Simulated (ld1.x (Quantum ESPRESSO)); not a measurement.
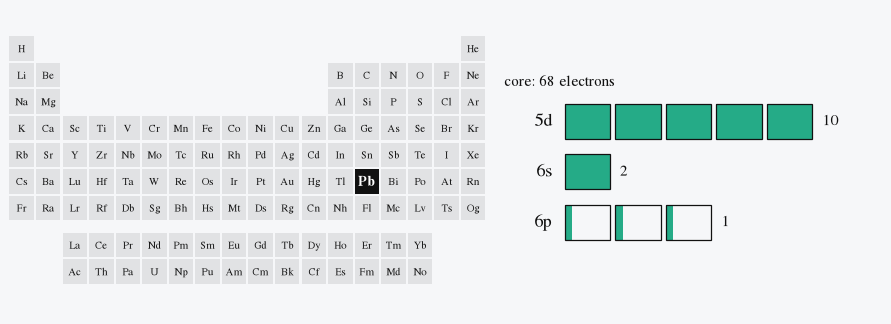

Left, the place of lead in the periodic table; right, the valence shells of the reference configuration: a box for each of the 2l + 1 orbitals, shaded by the share of the shell that is filled, with the electron count at the right.

Run report: Pb, pseudopotential generation (part 1 of 2)

- system: lead (Pb, Z = 82), core [Xe] 4f14, reference valence 5d10 6s2 6p1 (an ion of charge +1), valence charge 14.
- method: TM potential, PBEsol, scalar-relativistic, made with ld1.x (Quantum ESPRESSO) 7.5

### Input
```
 &input
   title='Pb', zed=82., rel=1, dft='PBESOL', iswitch=3,
   config='[Xe] 4f14 5d10 5f-2 6s2 6p1',
   nld=4, rlderiv=2.95, eminld=-4.0, emaxld=5.0, deld=0.02
 /
 &inputp
   pseudotype=2, tm=.true., lloc=0,
   nlcc=.true.,
   file_pseudopw='Pb.UPF', file_wfcaegen='ae.wfc', file_wfcncgen='nc.wfc', file_beta='beta', file_chi='chi'
 /
4
6P  2  1   1.00   0.00  2.72  2.72  0.0
5D  3  2  10.00   0.00  1.32  1.32  0.0
5F  4  3  -2.00  -0.10  2.68  2.68  0.0
6S  1  0   2.00   0.00  1.82  1.82  0.0
 &test
   configts(1)='5d10 6s2 6p1'
 /
```

### Input of the test run
```
 &input
   title='Pb', zed=82., rel=1, dft='PBESOL', iswitch=2,
   config='[Xe] 4f14 5d10 5f-2 6s2 6p1'
 /
 &test
   file_pseudo='Pb.UPF', nconf=8,
   configts(1)='5d10 6s2 6p1',
   configts(2)='5d10 6s2 6p2',
   configts(3)='5d10 6s2 6p0',
   configts(4)='5d10 6s1 6p0',
   configts(5)='5d10 6s1 6p3',
   configts(6)='5d10 6s2 6p2.3',
   configts(7)='5d9 6s2 6p2',
   configts(8)='5d10 6s1 6p2'
 /
```

Hardware: 1 CPU thread, shared host.

Launched with:
```bash
ld1.x < Pb.in > Pb.out
```

### Output
```
     Program LD1 v.7.5
     --------------------------- All-electron run ----------------------------

     Pb
     scalar relativistic calculation

     atomic number is 82.00
     dft =PBESOL   lsd =0 sic =0 latt =0  beta=0.20 tr2=1.0E-14
     Exchange-correlation= PBESOL
                           (   1   4  10   8   0   0   0)
     mesh =1281 r(mesh) =  98.81810 a.u. xmin = -7.00 dx = 0.01250
     1 Ry =  13.60569312 eV, c = 137.03599908

     n l     nl                  e(Ry)          e(Ha)          e(eV)
     1 0     1S 1( 2.00)     -6476.4108     -3238.2054    -88116.0576
     2 0     2S 1( 2.00)     -1158.8597      -579.4298    -15767.0892
     2 1     2P 1( 6.00)      -994.0478      -497.0239    -13524.7092
     3 0     3S 1( 2.00)      -278.6046      -139.3023     -3790.6081
     3 1     3P 1( 6.00)      -231.3616      -115.6808     -3147.8351
     4 0     4S 1( 2.00)       -63.4896       -31.7448      -863.8197
     4 1     4P 1( 6.00)       -48.0097       -24.0049      -653.2058
     3 2     3D 1(10.00)      -183.2053       -91.6026     -2492.6344
     5 0     5S 1( 2.00)       -11.1657        -5.5828      -151.9169
     5 1     5P 1( 6.00)        -6.8753        -3.4376       -93.5431
     4 2     4D 1(10.00)       -30.1083       -15.0541      -409.6443
     4 3     4F 1(14.00)       -10.3391        -5.1696      -140.6712
     5 2     5D 1(10.00)        -2.1214        -1.0607       -28.8627
     6 0     6S 1( 2.00)        -1.4192        -0.7096       -19.3096
     6 1     6P 1( 1.00)        -0.7259        -0.3629        -9.8763

     final scf error:  2.3E-15 reached in  23 iterations

     Etot =  -41752.157179 Ry,  -20876.078590 Ha, -568067.037801 eV

     Ekin =   47204.736521 Ry,   23602.368261 Ha,  642253.159058 eV
     Encl = -104227.969394 Ry,  -52113.984697 Ha,-1418093.766407 eV
     Eh   =   16032.314218 Ry,    8016.157109 Ha,  218130.747303 eV
     Exc  =    -761.238524 Ry,    -380.619262 Ha,  -10357.177755 eV

     normalization and overlap integrals

     s(1S/1S) =  1.000000  <r> =   0.0160  <r2> =    0.0004  r(max) =   0.0099
     s(2S/2S) =  1.000000  <r> =   0.0676  <r2> =    0.0054  r(max) =   0.0575
     s(2P/2P) =  1.000000  <r> =   0.0614  <r2> =    0.0046  r(max) =   0.0476
     s(3S/3S) =  1.000000  <r> =   0.1746  <r2> =    0.0349  r(max) =   0.1622
     s(3P/3P) =  1.000000  <r> =   0.1765  <r2> =    0.0361  r(max) =   0.1622
     s(4S/4S) =  1.000000  <r> =   0.3843  <r2> =    0.1666  r(max) =   0.3609
     s(4P/4P) =  1.000000  <r> =   0.4101  <r2> =    0.1911  r(max) =   0.3842
     s(3D/3D) =  1.000000  <r> =   0.1600  <r2> =    0.0299  r(max) =   0.1311
     s(5S/5S) =  1.000000  <r> =   0.8531  <r2> =    0.8156  r(max) =   0.7932
     s(5P/5P) =  1.000000  <r> =   0.9769  <r2> =    1.0766  r(max) =   0.8766
     s(4D/4D) =  1.000000  <r> =   0.4311  <r2> =    0.2145  r(max) =   0.3890
     s(4F/4F) =  1.000000  <r> =   0.4539  <r2> =    0.2467  r(max) =   0.3476
     s(5D/5D) =  1.000000  <r> =   1.3009  <r2> =    1.9694  r(max) =   1.0707
     s(6S/6S) =  1.000000  <r> =   2.2405  <r2> =    5.6639  r(max) =   1.9509
     s(6P/6P) =  1.000000  <r> =   2.9930  <r2> =   10.2124  r(max) =   2.5050

     ------------------------ End of All-electron run ------------------------

     --------------------- Generating NC pseudopotential ---------------------

      Generating local pot.: lloc=0, matching radius rcloc =   1.8200

      Computing core charge for nlcc:

       r > 0.89 : true rho core
       r < 0.89 : rho core = a sin(br)/r    a=  29.01  b=   2.77

      Integrated core pseudo-charge :  14.65

      Wfc   6P  rcut= 2.700  Using Troullier-Martins method

      Wfc   5D  rcut= 1.308  Using Troullier-Martins method

      Wfc   5F  rcut= 2.700  Using Troullier-Martins method

     ------------------- End of pseudopotential generation -------------------

     --------------------------- All-electron run ----------------------------

     Pb
     scalar relativistic calculation

     atomic number is 82.00
     dft =PBESOL   lsd =0 sic =0 latt =0  beta=0.20 tr2=1.0E-14
     Exchange-correlation= PBESOL
                           (   1   4  10   8   0   0   0)
     mesh =1281 r(mesh) =  98.81810 a.u. xmin = -7.00 dx = 0.01250
     1 Ry =  13.60569312 eV, c = 137.03599908

     n l     nl                  e(Ry)          e(Ha)          e(eV)
     1 0     1S 1( 2.00)     -6476.4108     -3238.2054    -88116.0576
     2 0     2S 1( 2.00)     -1158.8597      -579.4298    -15767.0892
     2 1     2P 1( 6.00)      -994.0478      -497.0239    -13524.7092
     3 0     3S 1( 2.00)      -278.6046      -139.3023     -3790.6081
     3 1     3P 1( 6.00)      -231.3616      -115.6808     -3147.8351
     4 0     4S 1( 2.00)       -63.4896       -31.7448      -863.8197
     4 1     4P 1( 6.00)       -48.0097       -24.0049      -653.2058
     3 2     3D 1(10.00)      -183.2053       -91.6026     -2492.6344
     5 0     5S 1( 2.00)       -11.1657        -5.5828      -151.9169
     5 1     5P 1( 6.00)        -6.8753        -3.4376       -93.5431
     4 2     4D 1(10.00)       -30.1083       -15.0541      -409.6443
     4 3     4F 1(14.00)       -10.3391        -5.1696      -140.6712
     5 2     5D 1(10.00)        -2.1214        -1.0607       -28.8627
     6 0     6S 1( 2.00)        -1.4192        -0.7096       -19.3096
     6 1     6P 1( 1.00)        -0.7259        -0.3629        -9.8763

     final scf error:  2.3E-15 reached in  23 iterations

     Etot =  -41752.157179 Ry,  -20876.078590 Ha, -568067.037801 eV

     Ekin =   47204.736521 Ry,   23602.368261 Ha,  642253.159058 eV
     Encl = -104227.969394 Ry,  -52113.984697 Ha,-1418093.766407 eV
     Eh   =   16032.314218 Ry,    8016.157109 Ha,  218130.747303 eV
     Exc  =    -761.238524 Ry,    -380.619262 Ha,  -10357.177755 eV

     normalization and overlap integrals

     s(1S/1S) =  1.000000  <r> =   0.0160  <r2> =    0.0004  r(max) =   0.0099
     s(2S/2S) =  1.000000  <r> =   0.0676  <r2> =    0.0054  r(max) =   0.0575
     s(2P/2P) =  1.000000  <r> =   0.0614  <r2> =    0.0046  r(max) =   0.0476
     s(3S/3S) =  1.000000  <r> =   0.1746  <r2> =    0.0349  r(max) =   0.1622
     s(3P/3P) =  1.000000  <r> =   0.1765  <r2> =    0.0361  r(max) =   0.1622
     s(4S/4S) =  1.000000  <r> =   0.3843  <r2> =    0.1666  r(max) =   0.3609
     s(4P/4P) =  1.000000  <r> =   0.4101  <r2> =    0.1911  r(max) =   0.3842
     s(3D/3D) =  1.000000  <r> =   0.1600  <r2> =    0.0299  r(max) =   0.1311
     s(5S/5S) =  1.000000  <r> =   0.8531  <r2> =    0.8156  r(max) =   0.7932
     s(5P/5P) =  1.000000  <r> =   0.9769  <r2> =    1.0766  r(max) =   0.8766
     s(4D/4D) =  1.000000  <r> =   0.4311  <r2> =    0.2145  r(max) =   0.3890
     s(4F/4F) =  1.000000  <r> =   0.4539  <r2> =    0.2467  r(max) =   0.3476
     s(5D/5D) =  1.000000  <r> =   1.3009  <r2> =    1.9694  r(max) =   1.0707
     s(6S/6S) =  1.000000  <r> =   2.2405  <r2> =    5.6639  r(max) =   1.9509
     s(6P/6P) =  1.000000  <r> =   2.9930  <r2> =   10.2124  r(max) =   2.5050

     ------------------------ End of All-electron run ------------------------

     Computing logarithmic derivative in   2.96551
     Computing logarithmic derivative in   2.96551
     Computing the partial wave expansion
       no projector for channel:   0
     R is outside the sphere for l=    1 j= 0.00
     R is outside the sphere for l=    2 j= 0.00
     R is outside the sphere for l=    3 j= 0.00

     ---------------------- Testing the pseudopotential ----------------------

     Pb
     scalar relativistic calculation

     atomic number is 82.00   valence charge is 14.00
     dft =PBESOL   lsd =0 sic =0 latt =0  beta=0.20 tr2=1.0E-14
     mesh =1281 r(mesh) =  98.81810 xmin = -7.00 dx = 0.01250

     n l     nl             e AE (Ry)        e PS (Ry)    De AE-PS (Ry)
     3 2     5D   1(10.00)       -2.12137       -2.12138        0.00002
     1 0     6S   1( 2.00)       -1.41923       -1.41923        0.00000
     2 1     6P   1( 1.00)       -0.72590       -0.72590        0.00000

     eps = 3.8E-15  iter = 10

     Etot =  -41752.157179 Ry,  -20876.078590 Ha, -568067.037801 eV
     Etotps =  -151.136853 Ry,     -75.568427 Ha,   -2056.321644 eV

     Ekin =      71.374027 Ry,      35.687014 Ha,     971.093112 eV
     Encl =    -185.905614 Ry,     -92.952807 Ha,   -2529.374730 eV
     Ehrt =      98.656598 Ry,      49.328299 Ha,    1342.291396 eV
     Ecxc =     -50.387436 Ry,     -25.193718 Ha,    -685.555991 eV
     (Ecc =     -30.222285 Ry,     -15.111143 Ha,    -411.195138 eV)
     Epseu=     -84.874429 Ry,     -42.437214 Ha,   -1154.775432 eV

     ---------------------- End of pseudopotential test ----------------------
```

### Output of the test run (extracts)
```
     ---------------------- Testing the pseudopotential ----------------------

     Pb
     scalar relativistic calculation

     atomic number is 82.00   valence charge is 14.00
     dft =PBESOL   lsd =0 sic =0 latt =0  beta=0.20 tr2=1.0E-14
     mesh =1281 r(mesh) =  98.81810 xmin = -7.00 dx = 0.01250

     n l     nl             e AE (Ry)        e PS (Ry)    De AE-PS (Ry)
     3 2     5D   1(10.00)       -2.12137       -2.12138        0.00002
     1 0     6S   1( 2.00)       -1.41923       -1.41923        0.00000
     2 1     6P   1( 1.00)       -0.72590       -0.72590        0.00000

     eps = 8.9E-15  iter = 11

     Etot =  -41752.157179 Ry,  -20876.078590 Ha, -568067.037802 eV
     Etotps =  -151.136852 Ry,     -75.568426 Ha,   -2056.321633 eV

     Ekin =      71.374028 Ry,      35.687014 Ha,     971.093123 eV
     Encl =    -185.905614 Ry,     -92.952807 Ha,   -2529.374728 eV
     Ehrt =      98.656598 Ry,      49.328299 Ha,    1342.291395 eV
     Ecxc =     -50.387436 Ry,     -25.193718 Ha,    -685.555991 eV
     (Ecc =     -30.222285 Ry,     -15.111143 Ha,    -411.195138 eV)
     Epseu=     -84.874429 Ry,     -42.437214 Ha,   -1154.775432 eV

     ---------------------- End of pseudopotential test ----------------------

     ---------------------- Testing the pseudopotential ----------------------

     Pb
     scalar relativistic calculation

     atomic number is 82.00   valence charge is 14.00
     dft =PBESOL   lsd =0 sic =0 latt =0  beta=0.20 tr2=1.0E-14
     mesh =1281 r(mesh) =  98.81810 xmin = -7.00 dx = 0.01250

     n l     nl             e AE (Ry)        e PS (Ry)    De AE-PS (Ry)
     3 2     5D   1(10.00)       -1.55531       -1.55847        0.00316
     1 0     6S   1( 2.00)       -0.88899       -0.88926        0.00027
     2 1     6P   1( 2.00)       -0.25843       -0.25849        0.00005

     eps = 1.9E-15  iter = 10

     Etot =  -41752.642117 Ry,  -20876.321058 Ha, -568073.635714 eV
     Etotps =  -151.622015 Ry,     -75.811007 Ha,   -2062.922603 eV
     dEtot_ae =      -0.484938 Ry
     dEtot_ps =      -0.485162 Ry,   Delta E=       0.000225 Ry

     Ekin =      71.490956 Ry,      35.745478 Ha,     972.684006 eV
     Encl =    -193.959473 Ry,     -96.979736 Ha,   -2638.953065 eV
     Ehrt =     106.170175 Ry,      53.085088 Ha,    1444.518822 eV
     Ecxc =     -50.766322 Ry,     -25.383161 Ha,    -690.711005 eV
     (Ecc =     -30.222285 Ry,     -15.111143 Ha,    -411.195138 eV)
     Epseu=     -84.557350 Ry,     -42.278675 Ha,   -1150.461361 eV

     ---------------------- End of pseudopotential test ----------------------

     ---------------------- Testing the pseudopotential ----------------------

     Pb
     scalar relativistic calculation

     atomic number is 82.00   valence charge is 14.00
     dft =PBESOL   lsd =0 sic =0 latt =0  beta=0.20 tr2=1.0E-14
     mesh =1281 r(mesh) =  98.81810 xmin = -7.00 dx = 0.01250

     n l     nl             e AE (Ry)        e PS (Ry)    De AE-PS (Ry)
     3 2     5D   1(10.00)       -2.78377       -2.77952       -0.00425
     1 0     6S   1( 2.00)       -2.02284       -2.02319        0.00035
     2 1     6P   1( 0.00)       -1.26054       -1.26126        0.00072

     eps = 5.2E-16  iter = 10

     Etot =  -41751.168859 Ry,  -20875.584430 Ha, -568053.591022 eV
     Etotps =  -150.147815 Ry,     -75.073908 Ha,   -2042.865095 eV
     dEtot_ae =       0.988320 Ry
     dEtot_ps =       0.989037 Ry,   Delta E=      -0.000717 Ry

     Ekin =      71.236672 Ry,      35.618336 Ha,     969.224292 eV
     Encl =    -176.381588 Ry,     -88.190794 Ha,   -2399.793765 eV
     Ehrt =      90.451353 Ry,      45.225676 Ha,    1230.653347 eV
     Ecxc =     -49.951765 Ry,     -24.975882 Ha,    -679.628382 eV
     (Ecc =     -30.222285 Ry,     -15.111143 Ha,    -411.195138 eV)
     Epseu=     -85.502486 Ry,     -42.751243 Ha,   -1163.320586 eV

     ---------------------- End of pseudopotential test ----------------------

     ---------------------- Testing the pseudopotential ----------------------

     Pb
     scalar relativistic calculation

     atomic number is 82.00   valence charge is 14.00
     dft =PBESOL   lsd =0 sic =0 latt =0  beta=0.20 tr2=1.0E-14
     mesh =1281 r(mesh) =  98.81810 xmin = -7.00 dx = 0.01250

     n l     nl             e AE (Ry)        e PS (Ry)    De AE-PS (Ry)
     3 2     5D   1(10.00)       -3.63577       -3.63021       -0.00556  !
     1 0     6S   1( 1.00)       -2.75912       -2.76129        0.00217
     2 1     6P   1( 0.00)       -1.91227       -1.91490        0.00264

     eps = 2.5E-15  iter =  7

     Etot =  -41748.781689 Ry,  -20874.390844 Ha, -568021.111919 eV
     Etotps =  -147.758639 Ry,     -73.879320 Ha,   -2010.358701 eV
     dEtot_ae =       3.375490 Ry
     dEtot_ps =       3.378213 Ry,   Delta E=      -0.002723 Ry

     Ekin =      71.747027 Ry,      35.873513 Ha,     976.168026 eV
     Encl =    -163.996850 Ry,     -81.998425 Ha,   -2231.290808 eV
     Ehrt =      80.615406 Ry,      40.307703 Ha,    1096.828479 eV
     Ecxc =     -49.274334 Ry,     -24.637167 Ha,    -670.411469 eV
     (Ecc =     -30.222285 Ry,     -15.111143 Ha,    -411.195138 eV)
     Epseu=     -86.849888 Ry,     -43.424944 Ha,   -1181.652929 eV

     ---------------------- End of pseudopotential test ----------------------
```

(Continued in part 2.) Outcome of the run: generated.

Timing: the run behind this needed 2.1 s of wall time on one thread (processor not recorded).
